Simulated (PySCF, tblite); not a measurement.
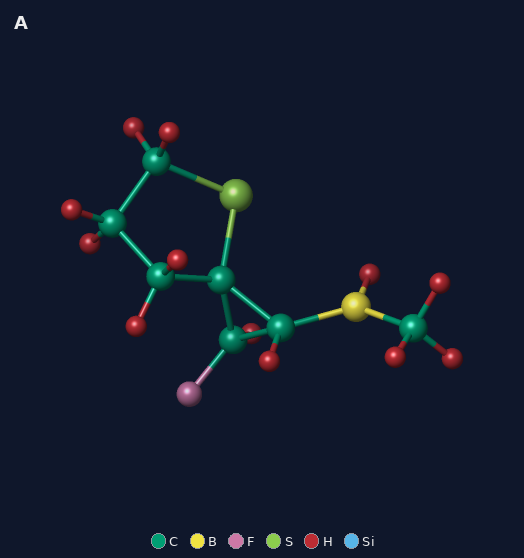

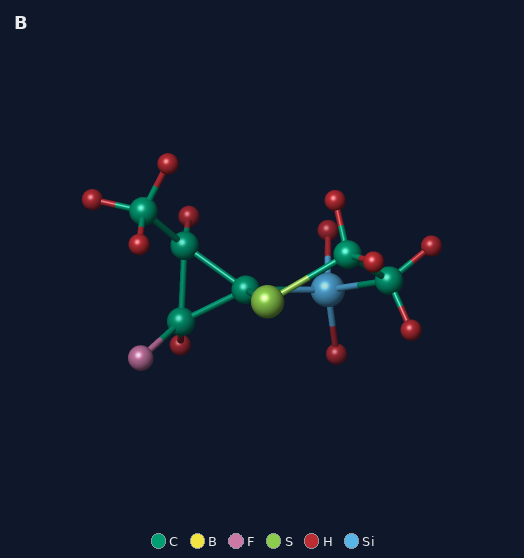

Two related species, optimised with GFN2-xTB; properties computed with PySCF 2.14.0. Both: charge 0, singlet.

> What are A and B?

A is C7H12BFS (CB[C@@H]1[C@@H](F)[C@@]12CCCS2), B is C6H11FSSi (C[C@@H]1[C@H](F)[C@@]12[SiH2]CCS2).

Compare them. With PBE0/pcSseg-1: dipole moment (D), HOMO–LUMO gap (eV), HOMO energy (Kohn–Sham orbital) (eV), shielding of S (ppm), Hirshfeld charge of S (e), IAO charge of S (e). With GFN2-xTB: mean S–C length (Å).

```json
{"quantity": "dipole moment (D)", "A": "1.72", "B": "3.00"}
{"quantity": "HOMO–LUMO gap (eV)", "A": "5.28", "B": "6.53"}
{"quantity": "HOMO energy (Kohn–Sham orbital) (eV)", "A": "−6.22", "B": "−6.27"}
{"quantity": "shielding of S (ppm)", "A": "467.3", "B": "470.8"}
{"quantity": "Hirshfeld charge of S (e)", "A": "0.00", "B": "0.02"}
{"quantity": "IAO charge of S (e)", "A": "0.05", "B": "0.09"}
{"quantity": "mean S–C length (Å)", "A": "1.823", "B": "1.819"}
```

Each is one conformer, and GFN2-xTB frequency runs at these geometries show minima.

The geometry is semi-empirical. Around B, Si such bond lengths and angles can be off by a tenth of an ångström or more and by several degrees, and values that hang on the shape move with them.

Wall time of the runs with 20 to 22 atoms in the input: PBE0/pcSseg-1 NMR shielding in PySCF (2 runs), 1.8 to 2.1 min each. They ran on one thread of Arm Neoverse N1. The hosts were shared with other jobs.
